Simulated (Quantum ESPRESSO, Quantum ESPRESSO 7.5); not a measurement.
# blue phosphorene, 1 layer, stepped through the field along the normal

Wanted: a table for blue phosphorene, 1 layer against the field along the normal, and what can be fitted to it.

Method: plane-wave DFT, PBE, GBRV ultrasoft pseudopotentials (geometry by pw.x at PBE-D3(BJ), GBRV ultrasoft), in Quantum ESPRESSO 7.5.

### Step 1. Starting point

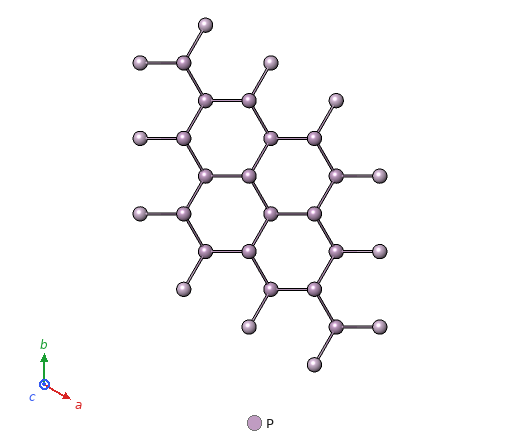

Start, viewed from above; phosphorus pink. 3×3×1 cells are drawn. Some periodic images of atoms are drawn too.

The cell holds 2 atoms: 2 P. Cell: a = 3.280 Å, b = 3.280 Å, c = 18.240 Å, α = 90.0°, β = 90.0°, γ = 120.0°. It derives from P. Vacuum lies along c.

Set-up: Cell and atoms are relaxed without a field with a D3(BJ) correction and then held. Sawtooth field with dipole correction, 17 Å of vacuum in the starting cell, Fermi-Dirac smearing of 0.002 Ry; bands along a path at each field.

Members -0.05, 0.1, -0.1, 0.2, -0.2, 0.3 and -0.3 took the same steps and show in the table alone.

### Step 2. Variable-cell relaxation of the reference

What the set-up leaves free in this member is relaxed.

File ref.relax.in:

```
&control
  prefix = 'ref.relax'
  outdir = './out'
  pseudo_dir = './pseudo'
  nstep = 80
  forc_conv_thr = 0.0004
  calculation = 'vc-relax'
  etot_conv_thr = 1e-06
/
&system
  ibrav = 0
  nat = 2
  ntyp = 1
  ecutwfc = 50
  ecutrho = 250
  vdw_corr = 'grimme-d3'
  dftd3_version = 4
  occupations = 'smearing'
  smearing = 'fd'
  degauss = 0.004
/
&electrons
  conv_thr = 1e-09
  mixing_beta = 0.4
  electron_maxstep = 120
  mixing_mode = 'plain'
/
&ions
/
&cell
  cell_dofree = '2Dxy'
  press_conv_thr = 0.3
/
ATOMIC_SPECIES
  P   30.9738  p_pbe_v1.5.uspp.F.UPF
CELL_PARAMETERS angstrom
  3.28000000000000 0.00000000000000 0.00000000000000
  -1.64000000000000 2.84056332441296 0.00000000000000
  0.00000000000000 0.00000000000000 18.24000000000000
ATOMIC_POSITIONS crystal
  P   0.666666666700 0.333333333300 0.466008771930
  P   0.333333333300 0.666666666700 0.533991228070
K_POINTS automatic
  12 12 1 0 0 0
```

On the command line:

```console
$ OMP_NUM_THREADS=1 mpirun -n 4 pw.x -nk 4 -in ref.relax.in > ref.relax.out
```

Output:

```text
Program PWSCF v.7.5 starts
[citation notice left out]

     Parallel version (MPI & OpenMP), running on       4 processor cores
     Number of MPI processes:                 4
     Threads/MPI process:                     1

     MPI processes distributed on     1 nodes
[...]
Current dimensions of program PWSCF are:
     Max number of different atomic species (ntypx) = 10
     Max number of k-points (npk) =  40000
     Max angular momentum in pseudopotentials (lmaxx) =  4
     Message from routine setup:
     using ibrav=0 with symmetry is DISCOURAGED, use correct ibrav instead

     K-points division:     npool     =       4
     Subspace diagonalization in iterative solution of the eigenvalue problem:
     a serial algorithm will be used

     G-vector sticks info
     --------------------
     sticks:   dense  smooth     PW     G-vecs:    dense   smooth      PW
     Sum         661     517    163                76637    54623    9019

     Using Slab Decomposition

     bravais-lattice index     =            0
     lattice parameter (alat)  =       6.1983  a.u.
     unit-cell volume          =    1146.8319 (a.u.)^3
     number of atoms/cell      =            2
     number of atomic types    =            1
     number of electrons       =        10.00
     number of Kohn-Sham states=            9
     kinetic-energy cutoff     =      50.0000  Ry
     charge density cutoff     =     250.0000  Ry
     scf convergence threshold =      1.0E-09
     mixing beta               =       0.4000
     number of iterations used =            8  plain     mixing
     energy convergence thresh.=      1.0E-06
     force convergence thresh. =      4.0E-04
     press convergence thresh. =      3.0E-01
     Exchange-correlation=  SLA  PW   PBX  PBC
                           (   1   4   3   4   0   0   0)
     nstep                     =           80

     celldm(1)=   6.198302  celldm(2)=   0.000000  celldm(3)=   0.000000
     celldm(4)=   0.000000  celldm(5)=   0.000000  celldm(6)=   0.000000

     crystal axes: (cart. coord. in units of alat)
               a(1) = (   1.000000   0.000000   0.000000 )
               a(2) = (  -0.500000   0.866025   0.000000 )
               a(3) = (   0.000000   0.000000   5.560976 )

     reciprocal axes: (cart. coord. in units 2 pi/alat)
               b(1) = (  1.000000  0.577350 -0.000000 )
               b(2) = (  0.000000  1.154701  0.000000 )
               b(3) = (  0.000000 -0.000000  0.179825 )

     PseudoPot. # 1 for P  read from file:
     ./pseudo/p_pbe_v1.5.uspp.F.UPF
     Pseudo is Ultrasoft + core correction, Zval =  5.0
     Generated by new atomic code, or converted to UPF format
     Using radial grid of  903 points,  6 beta functions with:
                l(1) =   0
                l(2) =   0
                l(3) =   1
                l(4) =   1
                l(5) =   2
                l(6) =   2
     Q(r) pseudized with  8 coefficients,  rinner =    1.300   1.300   1.300
                                                       1.300   1.300

     atomic species   valence    mass     pseudopotential
     P                 5.00    30.97380     P ( 1.00)

     12 Sym. Ops., with inversion, found

   Cartesian axes

     site n.     atom                  positions (alat units)
         1        P      tau(   1) = (   0.5000000   0.2886751   2.5914634  )
         2        P      tau(   2) = (  -0.0000000   0.5773503   2.9695122  )

     --------------------------------------------
     DFT-D3 Dispersion Correction (3-body terms):
     --------------------------------------------
       Reference C6 values for interpolation:

         atom   Coordination number   C6
         P          0.000           383.38
         P          0.995           361.25
         P          2.010           351.11
         P          2.986           303.38

       Values used:

         atom   Coordination number  R0_AB[au]  C6      C8
         P          3.963            3.309    303.38  16807.04
         P          3.963            3.309    303.38  16807.04

         Molecular C6 ( Ry / a.u.^6 ) =      1213.51

     number of k points=    19  Fermi-Dirac smearing, width (Ry)=  0.0040
                       cart. coord. in units 2pi/alat
        k(    1) = (   0.0000000   0.0000000   0.0000000), wk =   0.0138889
        k(    2) = (   0.0000000   0.0962250   0.0000000), wk =   0.0833333
        k(    3) = (   0.0000000   0.1924501   0.0000000), wk =   0.0833333
        k(    4) = (   0.0000000   0.2886751   0.0000000), wk =   0.0833333
        k(    5) = (   0.0000000   0.3849002   0.0000000), wk =   0.0833333
        k(    6) = (   0.0000000   0.4811252   0.0000000), wk =   0.0833333
        k(    7) = (   0.0000000  -0.5773503   0.0000000), wk =   0.0416667
        k(    8) = (   0.0833333   0.1443376   0.0000000), wk =   0.0833333
        k(    9) = (   0.0833333   0.2405626   0.0000000), wk =   0.1666667
        k(   10) = (   0.0833333   0.3367877   0.0000000), wk =   0.1666667
[...]
k(   19) = (   0.3333333   0.5773503   0.0000000), wk =   0.0277778

     Dense  grid:    76637 G-vectors     FFT dimensions: (  32,  32, 180)

     Smooth grid:    54623 G-vectors     FFT dimensions: (  27,  27, 160)

     Estimated max dynamical RAM per process >     115.50 MB

     Estimated total dynamical RAM >     405.85 MB

     Initial potential from superposition of free atoms

     starting charge       9.9997, renormalised to      10.0000

     negative rho (up, down):  5.167E-05 0.000E+00
     Starting wfcs are    8 randomized atomic wfcs +    1 random wfcs

     total cpu time spent up to now is        0.8 secs

     per-process dynamical memory:    53.6 Mb

     Self-consistent Calculation

     iteration #  1     ecut=    50.00 Ry     beta= 0.40
     Davidson diagonalization with overlap
     ethr =  1.00E-02,  avg # of iterations =  4.8

     Threshold (ethr) on eigenvalues was too large:
     Diagonalizing with lowered threshold

     Davidson diagonalization with overlap
     ethr =  3.07E-04,  avg # of iterations =  3.0

     negative rho (up, down):  7.438E-06 0.000E+00

     total cpu time spent up to now is        2.2 secs

     total energy              =     -31.06402882 Ry
     estimated scf accuracy    <       0.03080969 Ry

     iteration #  2     ecut=    50.00 Ry     beta= 0.40
[...]
negative rho (up, down):  4.058E-05 0.000E+00

[...]
total energy              =     -31.06275287 Ry
     estimated scf accuracy    <       0.00890064 Ry

[...]
negative rho (up, down):  8.065E-05 0.000E+00

     total cpu time spent up to now is       16.0 secs

     total energy              =     -31.06349669 Ry
     estimated scf accuracy    <       0.00000030 Ry

[...]
iteration #  6     ecut=    50.00 Ry     beta= 0.40
[...]
negative rho (up, down):  8.040E-05 0.000E+00

[...]
End of self-consistent calculation

[...]
the Fermi energy is    -2.4017 ev

!    total energy              =     -31.06349672 Ry
     estimated scf accuracy    <          1.7E-12 Ry
     smearing contrib. (-TS)   =      -0.00000000 Ry
     internal energy E=F+TS    =     -31.06349672 Ry

     The total energy is F=E-TS. E is the sum of the following terms:
     one-electron contribution =    -146.79483592 Ry
     hartree contribution      =      74.81954097 Ry
     xc contribution           =     -11.76968308 Ry
     ewald contribution        =      52.71257407 Ry
     DFT-D3 Dispersion         =      -0.03109276 Ry

     convergence has been achieved in   6 iterations

     negative rho (up, down):  8.040E-05 0.000E+00

     Forces acting on atoms (cartesian axes, Ry/au):

     atom    1 type  1   force =     0.00000000    0.00000000   -0.00048208
     atom    2 type  1   force =    -0.00000000   -0.00000000    0.00048208

     Total force =     0.000682     Total SCF correction =     0.000002

     Computing stress (Cartesian axis) and pressure

     negative rho (up, down):  8.040E-05 0.000E+00
          total   stress  (Ry/bohr**3)                   (kbar)     P=       -2.10
  -0.00002182  -0.00000000   0.00000000           -3.21       -0.00        0.00
   0.00000000  -0.00002182   0.00000000            0.00       -3.21        0.00
   0.00000000   0.00000000   0.00000085            0.00        0.00        0.13

     Energy error            =      3.9E-05 Ry
     Gradient error          =      4.8E-04 Ry/Bohr
     Cell gradient error     =      3.2E+00 kbar

     number of scf cycles    =   3
     number of bfgs steps    =   2

     enthalpy           old  =     -31.0634576884 Ry
     enthalpy           new  =     -31.0634967240 Ry

     CASE: enthalpy          _new < enthalpy          _old

     new trust radius        =       0.0074998418 bohr
     new conv_thr            =            1.2E-11 Ry

     new unit-cell volume =   1141.06683 a.u.^3 (   169.08866 Ang^3 )
     density =      0.60836 g/cm^3

CELL_PARAMETERS (angstrom)
   3.271745450  -0.000000000   0.000000000
  -1.635872725   2.833414675   0.000000000
   0.000000000   0.000000000  18.240000000

ATOMIC_POSITIONS (crystal)
P                0.6666666667        0.3333333333        0.4660124989
P                0.3333333333        0.6666666667        0.5339875011

[...]
NEW-OLD atomic charge density approx. for the potential
     New effective cutoffs (rho, wfc):  251.00   50.25

     negative rho (up, down):  8.139E-05 0.000E+00

     total cpu time spent up to now is       20.8 secs

     per-process dynamical memory:    58.1 Mb

[...]
!    total energy              =     -31.06354800 Ry
[...]
Total force =     0.000961     Total SCF correction =     0.000003
[...]
number of bfgs steps    =   3
[...]
new trust radius        =       0.0112497627 bohr
[...]
!    total energy              =     -31.06360852 Ry
[...]
Total force =     0.000996     Total SCF correction =     0.000004
[...]
number of bfgs steps    =   4
[...]
new trust radius        =       0.0168746441 bohr
[...]
!    total energy              =     -31.06366137 Ry
[...]
Total force =     0.000684     Total SCF correction =     0.000004
[...]
number of bfgs steps    =   5
[...]
new trust radius        =       0.0106441455 bohr
[...]
!    total energy              =     -31.06367078 Ry
[...]
Total force =     0.000213     Total SCF correction =     0.000005
[...]
number of bfgs steps    =   6
[...]
new trust radius        =       0.0001223881 bohr
[...]
!    total energy              =     -31.06367081 Ry
[...]
Total force =     0.000091     Total SCF correction =     0.000001
[...]
Self-consistent Calculation

     iteration #  1     ecut=    50.00 Ry     beta= 0.40
     Davidson diagonalization with overlap
     c_bands:  2 eigenvalues not converged
     c_bands:  1 eigenvalues not converged
     ethr =  1.00E-06,  avg # of iterations = 18.4

     negative rho (up, down):  7.092E-06 0.000E+00

     total cpu time spent up to now is       56.2 secs

     total energy              =     -31.06438010 Ry
     estimated scf accuracy    <       0.03229553 Ry

[...]
iteration # 10     ecut=    50.00 Ry     beta= 0.40
[...]
negative rho (up, down):  7.707E-05 0.000E+00

[...]
End of self-consistent calculation

          k = 0.0000 0.0000 0.0000 (  6617 PWs)   bands (ev):

   -17.5846  -9.8198  -3.8206  -3.3812  -3.3812   0.6537   0.6537   0.6600
     2.0002

          k = 0.0000 0.0970 0.0000 (  6666 PWs)   bands (ev):

   -17.4705  -9.7398  -4.2813  -3.7515  -3.6382   0.3458   0.9800   1.5020
     2.1530

          k = 0.0000 0.1940 0.0000 (  6706 PWs)   bands (ev):

   -17.1302  -9.5416  -5.9118  -4.1902  -3.5738  -0.3438   1.6300   2.3710
     2.5871

          k = 0.0000 0.2911 0.0000 (  6726 PWs)   bands (ev):

   -16.5721  -9.5050  -7.2735  -4.7571  -3.4192  -1.0385   1.7113   2.0707
     3.1225

          k = 0.0000 0.3881 0.0000 (  6746 PWs)   bands (ev):

   -15.8181 -10.3600  -7.4636  -5.2086  -3.6188  -1.3831   0.7637   2.1570
     3.9187

          k = 0.0000 0.4851 0.0000 (  6738 PWs)   bands (ev):

   -14.9449 -11.6287  -6.9103  -5.4930  -4.2735  -1.3451   0.2634   2.1014
     3.3780

[...]
the Fermi energy is    -2.3608 ev

!    total energy              =     -31.06366976 Ry
     estimated scf accuracy    <          2.0E-12 Ry
     smearing contrib. (-TS)   =      -0.00000000 Ry
     internal energy E=F+TS    =     -31.06366976 Ry

     The total energy is F=E-TS. E is the sum of the following terms:
     one-electron contribution =    -148.64840442 Ry
     hartree contribution      =      75.76345543 Ry
     xc contribution           =     -11.78334000 Ry
     ewald contribution        =      53.63614006 Ry
     DFT-D3 Dispersion         =      -0.03152082 Ry

     convergence has been achieved in  10 iterations

     negative rho (up, down):  7.707E-05 0.000E+00

     Forces acting on atoms (cartesian axes, Ry/au):

     atom    1 type  1   force =    -0.00000000   -0.00000000   -0.00006403
     atom    2 type  1   force =     0.00000000    0.00000000    0.00006403

     Total force =     0.000091     Total SCF correction =     0.000001

     Computing stress (Cartesian axis) and pressure

     negative rho (up, down):  7.707E-05 0.000E+00
          total   stress  (Ry/bohr**3)                   (kbar)     P=        0.01
   0.00000007   0.00000000   0.00000000            0.01        0.00        0.00
   0.00000000   0.00000007   0.00000000            0.00        0.01        0.00
   0.00000000   0.00000000  -0.00000000            0.00        0.00       -0.00

[...]
=------------------------------------------------------------------------------=
   JOB DONE.
=------------------------------------------------------------------------------=
```

Wall time 65 s (4 MPI ranks of Arm Neoverse V1, shared host); peak memory 0.58 GiB.

The steps of the relaxation:

```csv
step,energy less that of the first step (eV),largest force (eV/Å),volume (Å³)
1,0.0000,0.0140,169.94
2,-0.0005,0.0032,169.71
3,-0.0011,0.0124,169.46
4,-0.0018,0.0175,169.09
5,-0.0026,0.0181,168.53
6,-0.0033,0.0124,167.68
7,-0.0034,0.0039,167.15
8,-0.0034,0.0017,167.16
9,-0.0034,0.0016,167.16
```

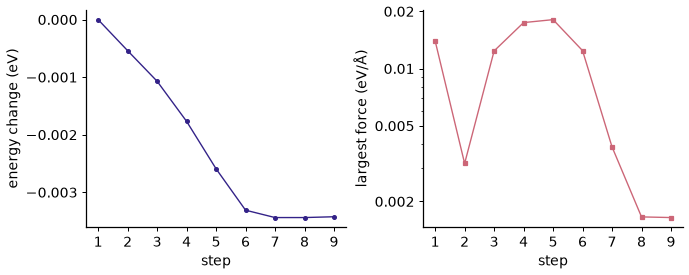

Energy and largest force along the relaxation.

```csv
cell as run,before,after,change
a (Å),3.280,3.253,-0.8 %
b (Å),3.280,3.253,-0.8 %
```

Final coordinates:

```xyz
2
Lattice="3.2530 0.0000 0.0000 -1.6265 2.8172 0.0000 0.0000 0.0000 18.2400" Properties=species:S:1:pos:R:3
P     1.6265    0.9391    8.4975
P     0.0000    1.8781    9.7425
```

 The last row is no step: it is a fresh SCF in the final cell with a new plane-wave basis, +0 meV from the row before.

Numbers from this step:

| Item | Value |
| --- | --- |
| free energy | -422.6428 eV |
| Fermi energy | -2.361 eV |

(Continued in part 2 of 4.)

[Logs are printed without paths, hosts, clocks, repeated set-up lines and the standing remarks that a program may print on its own settings, such as how far it seeks lower states.]

[Hosts, paths, dates, database ids (printed as entryN), source tags and the programs' standing remarks are cut or masked in the printed files.]

[Maps of the electrostatic potential energy from the unnamed code leave out the sawtooth potential of an applied field or a dipole correction, so their vacuum need not be flat; planar profiles and work functions include it.]
